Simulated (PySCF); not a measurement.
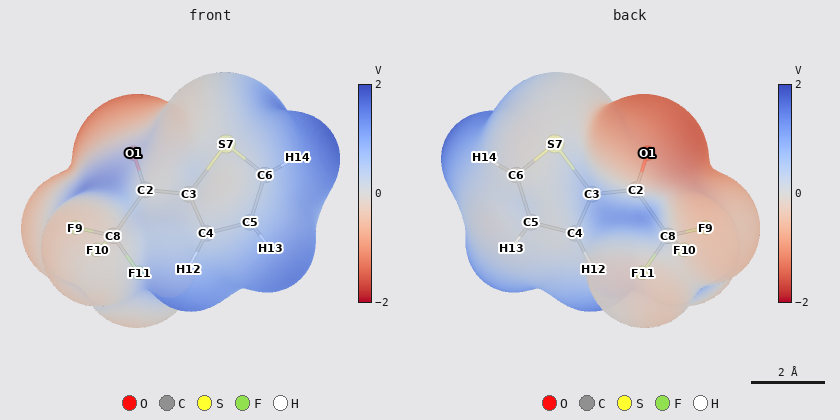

Figure. C₆H₃F₃OS (SMILES O=C(c1cccs1)C(F)(F)F). The molecular electrostatic potential painted on the density surface at 0.002 e/bohr³, seen from the front and from behind; the colour scale runs from red (negative) to blue (positive).

Geometry: PBE0-D3(BJ)/def2-SVP.

Theory: PySCF, wB97X-D/def2-SVPD, SCF density, gas phase.

```yaml
atoms:
  - { symbol: O, position_ang: [-1.7159, 2.0132, 0.2486] }
  - { symbol: C, position_ang: [-1.3108, 0.8773, 0.2799] }
  - { symbol: C, position_ang: [0.0982, 0.5071, 0.2845] }
  - { symbol: C, position_ang: [0.6988, -0.7388, 0.3360] }
  - { symbol: C, position_ang: [2.1086, -0.6566, 0.3277] }
  - { symbol: C, position_ang: [2.5511, 0.6459, 0.2705] }
  - { symbol: S, position_ang: [1.2732, 1.7745, 0.2266] }
  - { symbol: C, position_ang: [-2.3289, -0.2876, 0.3174] }
  - { symbol: F, position_ang: [-3.5638, 0.1691, 0.3031] }
  - { symbol: F, position_ang: [-2.1589, -1.0222, 1.4206] }
  - { symbol: F, position_ang: [-2.1605, -1.0937, -0.7349] }
  - { symbol: H, position_ang: [0.1380, -1.6721, 0.3795] }
  - { symbol: H, position_ang: [2.7750, -1.5188, 0.3633] }
  - { symbol: H, position_ang: [3.5839, 0.9937, 0.2509] }
```

Describe the electrostatic potential map.

Answer. The most negative region (about −1.5 V) lies over O1, the most positive (about +1.7 V) over H14. O1 is a likely acceptor of a hydrogen bond.

What dipole moment does the calculation give?

Answer. Its dipole moment is 4.35 D.

Run time: the TDDFT wB97X-D/def2-SVPD run behind this (14 atoms in its input) took 88 s (wall time) on one thread of AMD EPYC 7B13, with a peak memory of 1.2 GiB. The host was shared with other jobs.
